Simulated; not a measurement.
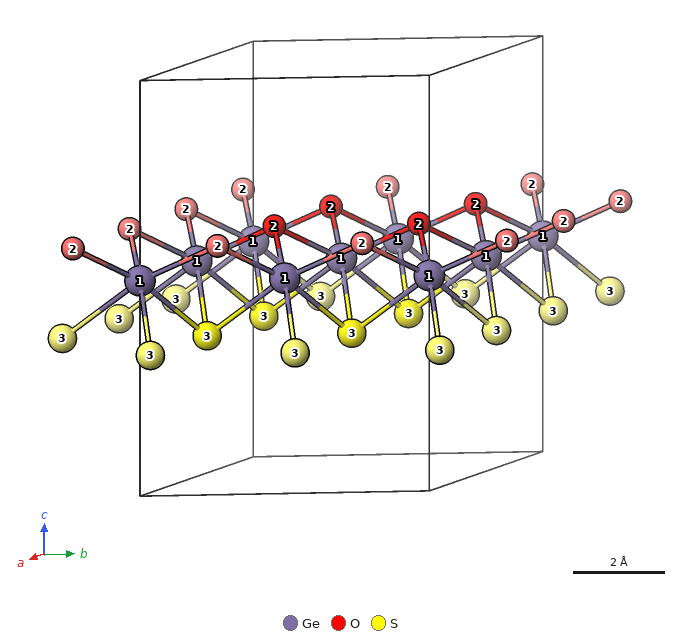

**Figure 1.** The input geometry (ball-and-stick view of the 2 × 2 repeat of the cell, with the vacuum cut short, seen slightly off an axis; neighbours outside the cell are drawn fainter; atoms are numbered from 1 in the order of the input). Near neighbours in the crystal (not all of them lie inside the picture): Ge has 3 O at 2.06 Å and 3 S at 2.32 Å; O has 3 Ge at 2.06 Å; S has 3 Ge at 2.32 Å.

**Run report: GeSO, single-point calculation (part 1 of 2)**

The run: single-point calculation of GeSO (slab, 3 atoms in the cell). Method and program: DFT, HSE06, plane waves, PAW, no spin polarisation (unnamed code).

The geometry comes from this level: r2SCAN (a point of a series of strains). It belongs to a series of runs on one base structure; here: hydrostatic strain +2.0%. Figures and captions count atoms from 1; the log counts them from 0 in places.

**What the program printed**
```
Warning: output.stress: scf.convergence.dr2_threshold = 1e-7 eV (the SCF's general default) is looser than the 3e-10 eV advised for a printed stress (1e-10 eV for each atom of the cell: 3). What an SCF threshold leaves in a stress goes as its square root, and in the free energy as the threshold itself, and one threshold admits the most on a small cell: of the crystals measured, under no hybrid functional and no lock of the moments, on runs that ended without the residual-converged pass, on stresses that held no estimate of that error, the worst erred by over 100 MPa in a component at 1e-7 eV an atom and by under 5 at 1e-10. Set scf.convergence.dr2_threshold to 3e-10 eV or tighter. The threshold is an SCF's pass mark: one that does not reach it within its budget of iterations ends unconverged, or closes short of it on a stop that the run arms, and scf.convergence.dr2_threshold's page says what that costs each kind of run
Warning: output.stress: scf.exx.energy_threshold = 1e-6 eV is looser than the 3e-8 eV advised for a stress under a hybrid functional (1e-8 eV for each atom of the cell: 3). Every SCF of the exchange loop can meet its threshold on dr2 while the loop round them stops early: no threshold on dr2 bounds what that leaves in the stress. Set scf.exx.energy_threshold to 3e-8 eV or tighter. The threshold is the loop's pass mark: a loop that does not reach it within its budget of cycles ends unconverged, and scf.exx.energy_threshold's page has the law
scf.n_extra_bands = 4 over 13 filled bands (N_el = 26.0): the run solves 17 bands
Engine: dft, x86_64-unknown-linux-gnu
Pseudopotentials: kind: paw
Pseudopotential: Ge, paw, valence charge 14, recommended cutoff 420 eV (normal), Ge.paw
Pseudopotential: O, paw, valence charge 6, recommended cutoff 420 eV (normal), O.paw
Pseudopotential: S, paw, valence charge 6, recommended cutoff 420 eV (normal), S.paw
Functional definition: HSE06
  parameter a = 0.25
  parameter omega = 0.11/bohr
  exchange = pbe_x - a*pbe_x_sr(omega) + a*exact_x_sr(omega)
  correlation = pbe_c
davidson cushion auto → on  (no smearing: the cushion is to keep the highest requested band from converging to the state above it; pin scf.eigensolver.cushion to override)
Crystal: 3 atoms, lattice volume = 257.489 Å³
Basis set: ecut = 420 eV, 5111 PW (Γ), exchange–correlation on 48×48×384 points (8 copies of the dense FFT grid, shifted against one another)
Bands: 17, of which v1, the nominal top of the filled ones, is band 13 counted from 1 (12 counted from 0)
Symmetry: 6 space group operations
Space group: P3m1 (ITA 156), of the structure as read, at distance tolerance 6.4e-5 Å
k-points: 7 of 36 (time reversal used)
Non-local potential: Ge, projectors of the file, l = 0: 2, l = 1: 2, l = 2: 3, l = 3: 1
Non-local potential: O, projectors of the file, l = 0: 2, l = 1: 2, l = 2: 1
Non-local potential: S, projectors of the file, l = 0: 2, l = 1: 2, l = 2: 2
PAW form: soft (Blöchl's): semilocal exchange-correlation on the pseudo side does not see the compensation charge
PAW frozen core: Ge, regenerated for the run's functional, and the local potential with it (the file was generated under x = pbe(κ = 0.804, μ = 0.2195149727645171), c = pbe(β = 0.06672455060314922))
PAW frozen core: O, regenerated for the run's functional, and the local potential with it (the file was generated under x = pbe(κ = 0.804, μ = 0.2195149727645171), c = pbe(β = 0.06672455060314922))
PAW frozen core: S, regenerated for the run's functional, and the local potential with it (the file was generated under x = pbe(κ = 0.804, μ = 0.2195149727645171), c = pbe(β = 0.06672455060314922))
PAW one-centre angular grid: Ge, 590 points (default); XC on 64 Gauss nodes
PAW one-centre angular grid: O, 110 points (default); XC on 96 Gauss nodes
PAW one-centre angular grid: S, 110 points (default); XC on 64 Gauss nodes
Initial density: superposition of atomic densities (neutral atoms: chi_scale 0, normalization atom), corrected by the library's trained network
Initial wavefunctions: pseudopotential atomic-orbital guess
Functional: x = pbe(κ = 0.804, μ = 0.2195149727645171), c = pbe(β = 0.06672455060314922), warm-up for x = pbe(κ = 0.804, μ = 0.2195149727645171) + 0.25 (exact − pbe) at short range (hse, ω = 0.20786987370883472 Å⁻¹), c = pbe(β = 0.06672455060314922); HSE06 as pw.x's `hse` composes it (authors' and Libxc's form: `xc: wpbeh`)
SCF iter   1: F=—  HF=-5763.735332 eV  |F-HF|=—  |Δ(HF+E_count)|=         —  Δρ=2.89e-3  dr2=9.70e-2  ethr=1.77e-3  ⟨swp⟩=12.0  Hψ=630  notcnv=0
preconditioner: auto → none  [insulator: Δε(μ)=1.060 eV  Ē_g=18.997 eV  n_scr=16 (ndim 8)  ℏωp=11.8 eV  f_vac=0.798]
SCF iter   2: F=—  HF=-5763.812860 eV  |F-HF|=—  |Δ(HF+E_count)|=   7.75e-2  Δρ=8.38e-3  dr2=7.34e-1  ethr=3.73e-4  ⟨swp⟩=5.4  Hψ=370  notcnv=0  defer=6  recentre
iter 3 solved again at ethr=2.43e-5 eV; its pass at ethr=3.73e-4 eV (dr2=6.32e-3 eV) is discarded
SCF iter   3: F=—  HF=-5763.722622 eV  |F-HF|=—  |Δ(HF+E_count)|=   9.02e-2  Δρ=1.04e-3  dr2=6.45e-3  ethr=2.43e-5  ⟨swp⟩=3.6  Hψ=638  notcnv=0  defer=1
SCF iter   4: F=—  HF=-5763.722235 eV  |F-HF|=—  |Δ(HF+E_count)|=   3.86e-4  Δρ=2.57e-4  dr2=1.50e-4  ethr=2.43e-5  ⟨swp⟩=4.9  Hψ=335  notcnv=0  defer=4
SCF iter   5: F=-5763.722371 eV  HF=-5763.722294 eV  |F-HF|=7.66e-5  |Δ(HF+E_count)|=   5.93e-5  Δρ=1.12e-4  dr2=2.75e-5  ethr=5.77e-7  ⟨swp⟩=5.4  Hψ=373  notcnv=0  defer=4
SCF 1 stopped early in 5 iterations: F = -5763.722371 eV  dr2 = 2.75e-5
  greatest PAW one-centre occupation: 0.999 electrons in one spin orbital (limit 2), on the Ge atom at site 0 (counted from 0), in its partial waves of l = 2
Initial density: handed on by an earlier stage of this run
Initial wavefunctions: those handed on with the density
Functional: x = pbe(κ = 0.804, μ = 0.2195149727645171) + 0.25 (exact − pbe) at short range (hse, ω = 0.20786987370883472 Å⁻¹), c = pbe(β = 0.06672455060314922); HSE06 as pw.x's `hse` composes it (authors' and Libxc's form: `xc: wpbeh`)
Exchange kernel: α = 0.2500, screened, ω = 0.2079 Å⁻¹, Wigner–Seitz truncation, v(0) = 1044.7636 eV·Å³, q-mesh 6×6×1, nearest image of the exchange supercell L = 19.33 Å, pair-density grid 18×18×144, without the augmentation charges, whose exchange is taken in its separable form by FFT convolution over the k-point mesh (sized by the pseudopotential files, 20×20×192 at the most), smooth part of the exact exchange by density-matrix convolution
Frozen-core exchange: fock
SCF iter   1: F=—  HF=-5764.736288 eV  |F-HF|=—  |Δ(HF+E_count)|=         —  Δρ=4.94e-3  dr2=3.60e-2  ethr=1.06e-6  ⟨swp⟩=14.4  Hψ=776  notcnv=1
preconditioner: auto → none  [insulator: Δε(μ)=1.690 eV  Ē_g=12.110 eV  n_scr=16 (ndim 8)  ℏωp=8.7 eV  f_vac=0.799]
SCF iter   2: F=—  HF=-5764.721632 eV  |F-HF|=—  |Δ(HF+E_count)|=   1.47e-2  Δρ=2.13e-3  dr2=6.41e-3  ethr=1.06e-6  ⟨swp⟩=6.6  Hψ=558  notcnv=0  defer=8
SCF iter   3: F=—  HF=-5764.733166 eV  |F-HF|=—  |Δ(HF+E_count)|=   1.15e-2  Δρ=1.29e-3  dr2=3.25e-3  ethr=1.06e-6  ⟨swp⟩=6.1  Hψ=530  notcnv=0  defer=6
SCF iter   4: F=—  HF=-5764.732185 eV  |F-HF|=—  |Δ(HF+E_count)|=   9.81e-4  Δρ=3.10e-4  dr2=1.48e-4  ethr=1.06e-6  ⟨swp⟩=4.4  Hψ=424  notcnv=0  defer=1
SCF iter   5: F=—  HF=-5764.732479 eV  |F-HF|=—  |Δ(HF+E_count)|=   2.95e-4  Δρ=2.39e-4  dr2=2.04e-4  ethr=3.93e-7  ⟨swp⟩=5.1  Hψ=400  notcnv=0  defer=7
SCF iter   6: F=—  HF=-5764.732428 eV  |F-HF|=—  |Δ(HF+E_count)|=   5.11e-5  Δρ=5.70e-5  dr2=1.20e-5  ethr=3.93e-7  ⟨swp⟩=5.0  Hψ=381  notcnv=0  defer=5
SCF iter   7: F=-5764.732425 eV  HF=-5764.732425 eV  |F-HF|=2.02e-7  |Δ(HF+E_count)|=   3.37e-6  Δρ=9.47e-6  dr2=1.10e-6  ethr=4.29e-8  ⟨swp⟩=4.0  Hψ=335  notcnv=0  defer=8
SCF 2 stopped early in 7 iterations: F = -5764.732425 eV  dr2 = 1.10e-6
  Residual-converged pass: ⟨swp⟩=5.1  Hψ=462  notcnv=0  max |occ|·‖R‖ = 5.5e-6 eV (tolerance 6.7e-6 eV)  dr2=1.08e-6  dr2_onsite=4.78e-8  max |Δocc| = 0.0e0
hybrid outer 1: dexx = +1.399e-2 eV, tail = 4.47e-5 eV
Exchange kernel: α = 0.2500, screened, ω = 0.2079 Å⁻¹, Wigner–Seitz truncation, v(0) = 1044.7636 eV·Å³, q-mesh 6×6×1, nearest image of the exchange supercell L = 19.33 Å, pair-density grid 18×18×144, without the augmentation charges, whose exchange is taken in its separable form by FFT convolution over the k-point mesh (sized by the pseudopotential files, 20×20×192 at the most), smooth part of the exact exchange by density-matrix convolution
Frozen-core exchange: fock
SCF iter   1: F=—  HF=-5764.732549 eV  |F-HF|=—  |Δ(HF+E_count)|=         —  Δρ=3.71e-5  dr2=2.45e-6  ethr=8.59e-7  ⟨swp⟩=5.1  Hψ=305  notcnv=0
preconditioner: auto → none  [insulator: Δε(μ)=1.749 eV  Ē_g=13.011 eV  n_scr=16 (ndim 8)  ℏωp=8.9 eV  f_vac=0.800]
SCF iter   2: F=—  HF=-5764.732549 eV  |F-HF|=—  |Δ(HF+E_count)|=   1.51e-7  Δρ=1.19e-5  dr2=4.48e-7  ethr=8.90e-9  ⟨swp⟩=4.9  Hψ=443  notcnv=0  defer=8
SCF iter   3: F=—  HF=-5764.732549 eV  |F-HF|=—  |Δ(HF+E_count)|=   2.53e-8  Δρ=2.60e-6  dr2=9.83e-8  ethr=1.19e-9  ⟨swp⟩=4.6  Hψ=379  notcnv=0  defer=13
SCF iter   4: F=—  HF=-5764.732549 eV  |F-HF|=—  |Δ(HF+E_count)|=   4.22e-7  Δρ=3.99e-6  dr2=4.72e-8  ethr=5.48e-11  ⟨swp⟩=6.1  Hψ=521  notcnv=0  defer=10
SCF iter   5: F=—  HF=-5764.732549 eV  |F-HF|=—  |Δ(HF+E_count)|=   8.29e-9  Δρ=1.52e-6  dr2=6.41e-9  ethr=5.48e-11  ⟨swp⟩=5.0  Hψ=392  notcnv=0  defer=8
SCF iter   6: F=-5764.732549 eV  HF=-5764.732549 eV  |F-HF|=3.19e-10  |Δ(HF+E_count)|=   3.55e-9  Δρ=3.45e-7  dr2=2.82e-10  ethr=2.20e-11  ⟨swp⟩=5.0  Hψ=399  notcnv=0  defer=10
SCF 3 converged in 6 iterations: F = -5764.732549 eV  dr2 = 2.82e-10
  Residual-converged pass: ⟨swp⟩=4.6  Hψ=369  notcnv=0  max |occ|·‖R‖ = 5.1e-7 eV (tolerance 5.4e-7 eV)  dr2=2.73e-10  dr2_onsite=2.24e-10  max |Δocc| = 0.0e0
hybrid outer 2: dexx = +5.049e-7 eV, tail = 1.69e-8 eV, Δε = 2.34e-3 eV (about 6.07e-5 eV left of the loop's levels), ΔF = 1.93e-2 eV/Å (tail 2.35e-3)
Exchange kernel: α = 0.2500, screened, ω = 0.2079 Å⁻¹, Wigner–Seitz truncation, v(0) = 1044.7636 eV·Å³, q-mesh 6×6×1, nearest image of the exchange supercell L = 19.33 Å, pair-density grid 18×18×144, without the augmentation charges, whose exchange is taken in its separable form by FFT convolution over the k-point mesh (sized by the pseudopotential files, 20×20×192 at the most), smooth part of the exact exchange by density-matrix convolution
Frozen-core exchange: fock
SCF iter   1: F=—  HF=-5764.732549 eV  |F-HF|=—  |Δ(HF+E_count)|=         —  Δρ=9.16e-7  dr2=1.32e-9  ethr=3.25e-10  ⟨swp⟩=5.9  Hψ=306  notcnv=0
preconditioner: auto → none  [insulator: Δε(μ)=1.750 eV  Ē_g=13.010 eV  n_scr=16 (ndim 8)  ℏωp=8.9 eV  f_vac=0.800]
SCF iter   2: F=-5764.732549 eV  HF=-5764.732549 eV  |F-HF|=6.73e-11  |Δ(HF+E_count)|=  5.71e-10  Δρ=2.05e-7  dr2=9.20e-11  ethr=4.09e-12  ⟨swp⟩=5.3  Hψ=429  notcnv=0  defer=6
SCF 4 converged in 2 iterations: F = -5764.732549 eV  dr2 = 9.20e-11
  Residual-converged pass: ⟨swp⟩=3.4  Hψ=318  notcnv=0  max |occ|·‖R‖ = 4.6e-7 eV (tolerance 4.7e-7 eV)  dr2=9.23e-11  dr2_onsite=2.17e-11  max |Δocc| = 0.0e0
```

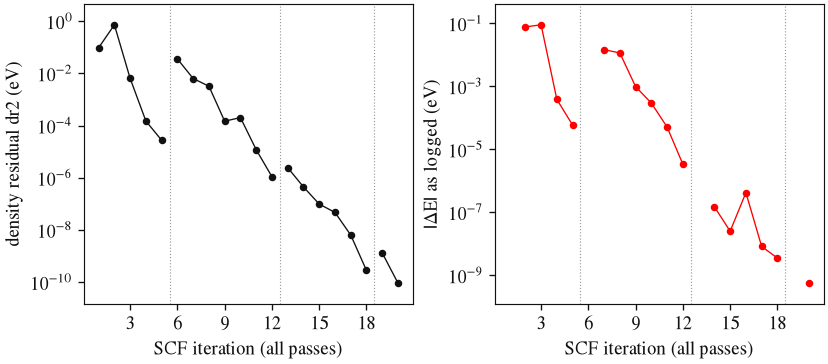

**Figure 2.** Convergence of the self-consistent field: density residual dr2 and size of the energy change against the SCF iteration. The run starts with a semilocal functional; after that each stretch between dotted lines is one SCF of the hybrid functional between two exact rebuilds of the exchange operator by the outer loop. Early passes are stopped at a loose threshold. The passes take 5, 7, 6 and 2 iterations.

```
hybrid outer 3: dexx = +2.292e-10 eV, tail = 2.32e-10 eV, Δε = 3.35e-5 eV (about 6.87e-6 eV left of the loop's levels), ΔF = 1.75e-4 eV/Å (tail 2.39e-4)
NSCF: frozen V_eff on 3 k-points
hybrid SCF converged: 3 outer / 15 inner (+5 warm-up), last move |dexx| = 2.29e-10 eV, tail = 2.32e-10 eV
Stability not checked: this state was not tested for a lower state beside it, because the functional holds exact exchange (a hybrid, or Hartree-Fock), whose exchange loop this test does not read (fock_operator; see scf.lower_state_search)
Free energy (F): -5764.732549 eV
Frozen-core exchange: fock
Harris-Foulkes:  -5764.732549 eV  (|F-HF|=6.73e-11)
Internal energy: -5764.732549 eV  (E = F + TS)
E sigma→0 (E₀):  -5764.732549 eV
Fermi energy:    -6.977615 eV
--- Per-component energies (eV) ---
  E_band       = -581.082730
  E_kinetic    = 392.242516
  E_local      = -44296.050895  (includes V_loc(G=0)·N_el)
  E_nonlocal   = 498.730623
  E_hartree    = 21745.260444
  E_xc         = -197.103711
  E_vxc        = -196.117162  (∫ρ·V_xc dr)
  E_exx        = -85.107802  (= α·E_x^exact, valence–valence)
  E_paw        = -2746.757283  (= ΣΔE_a)
  E_vpaw       = -300.195396  (= ΣTr[D̂ρ^β])
  E_aug_tail   = 0.002542  (compensation charges beyond the density's cutoff)
  E_ewald      = 18924.536398
  E_core_change = -0.485382  (= ΣΔE_core)
  E_smearing   = -0.000000  (= −TS)
  E_closure    = 0.000000  (closes the sum)
  Σ components = -5764.732549   (vs F -5764.732549, Δ=0.00e0)
--- Forces (eV/Å), atoms counted from 1 ---
  atom   1  Ge     0.00000000    -0.00000000     0.06412571
  atom   2  O      0.00000000     0.00000000    -0.22025156
  atom   3  S      0.00000000    -0.00000000     0.15610194
  max |Σ_I F_I| component: 2.39e-5 eV/Å
--- 2D stress c σ (N/m, compression-positive) ---
       -3.638798      -0.000000      -0.000000
        0.000000      -3.638798       0.000000
        0.000000       0.000000       0.000000
  P = ½ c Tr σ = -3.6388 N/m
--- Band table (eV; the first three rows and the last of 7) ---
  k-point 0: bands = ["-35.0587", "-35.0587", "-35.0405", "-34.9838", "-34.9838", "-28.0703", "-22.6076", "-13.5295", "-10.4419", "-10.4419", "-9.1878", "-6.9776", "-6.9776", "-5.2278", "-0.9304", "-0.5763", "0.1550"]
  k-point 1: bands = ["-35.0812", "-35.0540", "-35.0284", "-34.9869", "-34.9775", "-27.8255", "-22.2439", "-13.7869", "-11.5643", "-10.8393", "-9.0196", "-8.8445", "-7.2830", "-4.1353", "-1.1830", "-0.1538", "0.6634"]
  k-point 2: bands = ["-35.1223", "-35.0490", "-35.0151", "-34.9866", "-34.9603", "-27.2698", "-21.3196", "-15.3192", "-12.8103", "-11.5323", "-10.4632", "-8.7206", "-7.7784", "-4.1176", "-1.0832", "0.7173", "1.8781"]
  k-point 6: bands = ["-35.1152", "-35.0778", "-34.9957", "-34.9803", "-34.9706", "-26.7932", "-20.1103", "-16.8674", "-13.0374", "-12.6602", "-11.9442", "-9.0992", "-8.3093", "-3.0600", "0.2333", "1.4817", "2.6775"]
  the weakly bound empty levels are not read free of the cell's end (exact_exchange)
```

The HSE06 single point behind this (3 atoms in its input) took 5 min of wall time on 4 threads of Intel Xeon at 2.5 GHz (Skylake/Cascade Lake), with a peak memory of 2.8 GiB. The command was `dft run input.yaml --threads 4 --pin off --max-ram 5529MiB --backend cpu --events-out ev --progress --plain --runs-dir out`. The host was shared with other jobs. The unnamed code was a development build.
